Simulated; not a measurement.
# Ionisation potential and electron affinity of SnSeS (1T monolayer (Janus)), part 2 of 2

How far do hybrids and GW move each band edge of SnSeS (1T monolayer (Janus)) on an absolute scale?

Density functionals and G0W0, plane waves, PAW, Coulomb interaction cut off across the vacuum. Known limits of the many-body steps: not at the basis limit; coarse mesh for a sheet; no spin-orbit coupling.

So far. Step 5 (PBE0, 6×6×1 mesh): The gap stands +1.37 eV against PBE. Step 6 (G0W0@PBE, 134 bands, 6×6×1 mesh): The gap on the mesh goes from 0.97 eV to 2.02 eV, a correction of +1.05 eV. The program marks an edge row as in doubt. Between the two edge states, bare exchange in place of the xc potential would open the gap by 5.40 eV, and correlation takes back 4.35 eV.

### Step 7. G0W0@PBE, 346 bands, 6×6×1 mesh

Level of this step: G0W0 on PBE, plane waves, PAW; PAW set soft_1.

Bands and screening cutoff are moved together, since each hides the error of the other.

File input.yaml:

```yaml
crystal:
  lattice:
    - [3.7883324457, 0.0, 0.0]
    - [-1.8941662229, 3.280792136, 0.0]
    - [0.0, 0.0, 29.3]
  atoms:
    - { symbol: Sn, position: [0.0, 0.0, 0.5026720531] }
    - { symbol: S, position: [0.3333333333, 0.6666666667, 0.5523797942] }
    - { symbol: Se, position: [0.6666666667, 0.3333333333, 0.4476202058] }
  periodic: [true, true, false]
kpoints:
  mp_grid: { grid: [6, 6, 1] }
hamiltonian:
  xc: pbe
  pseudopotentials: { kind: paw, paw: { folder: soft_1 } }
scf:
  occupations: { method: fixed }
gw:
  n_empty_bands: 328
  ecut_chi: 54.0
  qp_bands: [v2, c2]
  qp_kpoints: band_edges
  screening: { model: contour_deformation }
```

Started as:

```bash
> dft run input.yaml --threads 8 --pin off --max-ram 17510MiB --backend cpu --events-out ev --progress --plain --runs-dir out
```

Numbers of over 12 decimals in the logs are rounded to 6 here.

The program printed:

```text
[...]
Crystal: 3 atoms, lattice volume = 364.162 Å³
Basis set: ecut = 420 eV, 7093 PW (Γ)
Bands: 22, of which v1, the nominal top of the filled ones, is band 18 counted from 1 (17 counted from 0)
Symmetry: 6 space group operations
[...]
k-points: 7 of 36 (time reversal used)
[...]
1    20     -2.2161    -7.8041    -3.5927   -12.0491  0.7663    -1.5532    -1.5637  root
[...]
6    17     -7.1600   -17.2951     2.4127   -14.4307  0.6894    -7.6210    -7.6117  root
     6    18     -7.0216   -17.1464     2.1590   -14.5230  0.7052    -7.4968    -7.4861  root
     6    19     -4.2243   -11.1705    -2.9897   -14.9754  0.7313    -3.3808    -3.4090  root
     6    20     -0.7617    -7.8342    -3.8882   -12.4254  0.7494    -0.0301    -0.0588  root
[key lines of the parts left out:]
SCF converged after 9 iterations
Free energy (F): -12396.470069 eV
Fermi energy:    -6.252340 eV
```

Wall time 1.7 min (8 threads of Arm Neoverse V1, shared host); peak memory 5 GiB.

This step gave:

```yaml
bands_summed: 346
plane_waves_in_the_screening_matrix: 323
g0w0_gap_on_the_mesh: 2.035 eV
k_of_the_valence_top: 0, 0, 0
k_of_the_conduction_bottom: 0, -0.5, 0
starting_gap_on_the_mesh: 0.9725 eV
least_direct_g0w0_gap_on_the_computed_points: 2.450 eV
```

Against the run with 6×6×1 mesh, 116 empty bands, screening to 27 eV, PAW set soft_1 files, the gap moves by +0.011 eV.

### Step 8. G0W0@PBE, 724 bands, 6×6×1 mesh

Changes to input.yaml since step 7:

```diff
@@ -17,5 +17,6 @@
   occupations: { method: fixed }
+  convergence: { dr2_threshold: 1.0e-10 }
 gw:
-  n_empty_bands: 328
-  ecut_chi: 54.0
+  n_empty_bands: 706
+  ecut_chi: 90.0
   qp_bands: [v2, c2]
```

The program printed:

```text
[...]
Crystal: 3 atoms, lattice volume = 364.162 Å³
Basis set: ecut = 420 eV, 7093 PW (Γ)
Bands: 22, of which v1, the nominal top of the filled ones, is band 18 counted from 1 (17 counted from 0)
Symmetry: 6 space group operations
[...]
k-points: 7 of 36 (time reversal used)
[...]
1    20     -2.2159    -7.8040    -3.7642   -12.0489  0.7653    -1.7314    -1.7352  root
[...]
6    17     -7.1599   -17.2952     2.2125   -14.4306  0.6855    -7.8324    -7.8119  root
     6    18     -7.0215   -17.1464     1.9543   -14.5229  0.7016    -7.7172    -7.6906  root
     6    19     -4.2242   -11.1704    -3.2200   -14.9754  0.7279    -3.6267    -3.6392  root
     6    20     -0.7616    -7.8341    -4.0655   -12.4252  0.7449    -0.2213    -0.2359  root
[key lines of the parts left out:]
SCF converged after 12 iterations
Free energy (F): -12396.470070 eV
Fermi energy:    -6.252219 eV
```

Run time: 9.2 min. Hardware: 8 threads; peak memory 14 GiB.

This step gave:

```
bands summed                                 : 724
plane waves in the screening matrix          : 651
G0W0 gap on the mesh                         : 2.074 eV
k of the valence top                         : 0, 0, 0
k of the conduction bottom                   : 0, -0.5, 0
starting gap on the mesh                     : 0.9725 eV
least direct G0W0 gap on the computed points : 2.466 eV
```

Against the run with 6×6×1 mesh, 328 empty bands, screening to 54 eV, PAW set soft_1 files, the gap moves by +0.04 eV.

### Step 9. Edges on one scale

Energies in eV below the vacuum level of the top face. Times are wall times on 8 threads of Arm Neoverse V1, shared host, good to a factor of about two.

| level | mesh | ionisation potential | electron affinity | difference | time |
| --- | --- | --- | --- | --- | --- |
| PBE | 6×6×1 | 6.42 | 5.45 | 0.97 | 3 s |
| r2SCAN | 9×9×1 | 6.73 | 5.46 | 1.27 | 6.2 s |
| HSE06 | 6×6×1 | 6.98 | 5.31 | 1.67 | 44 s |
| PBE0 | 6×6×1 | 7.33 | 4.98 | 2.35 | 44 s |
| G0W0@PBE, 134 bands | 6×6×1 | 6.48 | 4.46 | 2.02 | 22 s |
| G0W0@PBE, 346 bands | 6×6×1 | 6.79 | 4.75 | 2.03 | 1.7 min |
| G0W0@PBE, 724 bands | 6×6×1 | 7.03 | 4.96 | 2.07 | 9.2 min |

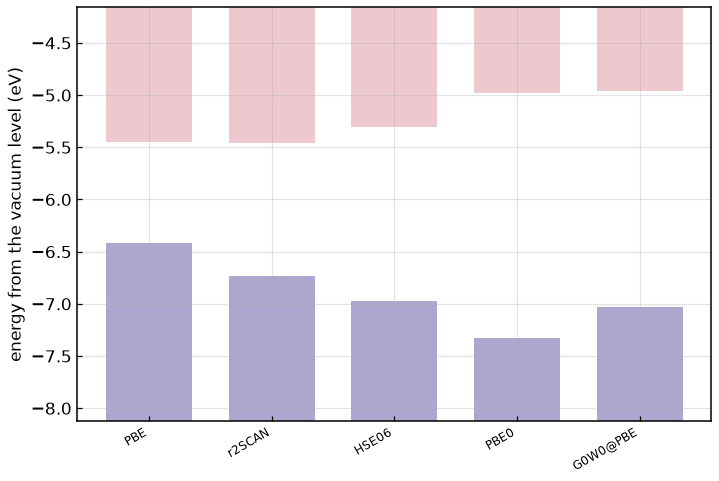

Valence (lower) and conduction (upper) bands against the vacuum level.

### Step 10. What came out

| Property | Result |
| --- | --- |
| PBE | IP 6.42 eV, EA 5.45 eV |
| r2SCAN | IP 6.73 eV, EA 5.46 eV |
| HSE06 | IP 6.98 eV, EA 5.31 eV |
| PBE0 | IP 7.33 eV, EA 4.98 eV |
| G0W0@PBE, 724 bands (short of the band limit) | IP 7.03 eV, EA 4.96 eV |
| estimated G0W0 limit | IP 7.26 eV, EA 5.15 eV |
| known limits | not at the basis limit; coarse mesh for a sheet; no spin-orbit coupling |

What this shows: From 134 to 724 bands the ionisation potential grows by +0.55 eV while the gap changes by +0.05 eV. A line in one over the bands estimates limits of 7.26 eV and 5.15 eV; the pair below gives 6.98 eV for the first, so the estimate is still climbing and is likely low. Against PBE, G0W0 at that limit moves the valence edge by −0.84 eV and the conduction edge by +0.30 eV. The sheet has a dipole: the vacuum levels of its two faces differ (by 0.34 eV in one of the runs), so the bottom face's values shift. Absolute G0W0 levels, the valence edge above all, usually converge more slowly with bands than the gap, and all values hold for this one mesh. The mesh in the plane is coarse for a sheet; gap and any exciton binding can still move on denser ones. The many-body steps are scalar-relativistic: spin-orbit coupling is not in them. The program marks a band-edge row as in doubt, so the gap is less sure than its digits.

[Paths, hosts, dates, memory and timing lines, banners, echoed tables and standing remarks are left out of the program output.]

[Logs are printed without paths, hosts, clocks, repeated set-up lines and the standing remarks that a program may print on its own settings, such as how far it seeks lower states.]

[Runs of the session that timed out or met a known fault of the program may be left out.]

[Cells called generated may have been cut or substituted from an entry of the Crystallography Open Database or the Materials Project.]

[Hosts, paths, dates, database ids (printed as entryN), source tags and the programs' standing remarks are cut or masked in the printed files.]
